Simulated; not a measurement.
This input was run:

```
crystal:
  lattice:
    - [4.1513888453, -0.1004636101, 0.0]
    - [-2.1626984611, 3.6454400061, 0.0]
    - [0.0, 0.0, 6.174744199]
  atoms:
    - { symbol: Zn, position: [0.3309852749, 0.6658593624, 0.25] }
    - { symbol: Zn, position: [0.6690147251, 0.3341406376, 0.75] }
    - { symbol: Se, position: [0.6530358143, 0.3319438843, 0.25] }
    - { symbol: Se, position: [0.3469641857, 0.6680561157, 0.75] }
kpoints:
  mp_grid: { grid: [12, 12, 4] }
  band_path:
    path:
      - [0.0, 0.0, 0.0]
      - [0.5, 0.0, 0.0]
      - [0.3333333333, 0.3333333333, 0.0]
      - [0.0, 0.0, 0.5]
      - [0.5, 0.0, 0.5]
      - [0.3333333333, 0.3333333333, 0.5]
    npoints: 1
hamiltonian:
  xc: r2scan
scf:
  occupations: { method: fixed }
  n_extra_bands: 5
output:
  forces: true
  stress: true
  eigenvalues: true
```

Command:
```bash
dft run input.yaml --threads 4 --pin off --max-ram 3686MiB --backend cpu --events-out ev --progress --plain --runs-dir out
```

What does the calculation give for the electronic structure?

There is a gap; over the k points computed it is 0.82 eV (direct among those points). The upper group of valence states starts about 5.5 eV under the valence-band top, with a gap beneath it; it holds about 12 electrons a cell. Within the window shown, the tallest peak of the filled states lies 6.9 eV under the valence-band top, at about 34 states per eV and cell.

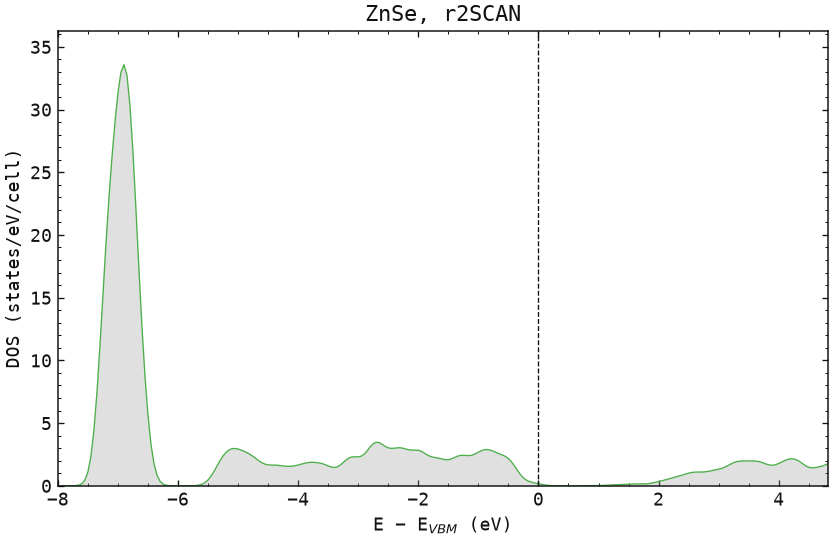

Density of states. Energies are counted from the top of the valence band. The curve is built from the levels of the k mesh with Gaussians 0.3 eV wide, which also blur the band edges.

Time and hardware: the r2SCAN single point behind this (4 atoms in its input) took 53 s (wall time) on 4 threads (processor not recorded). The program was a development build.
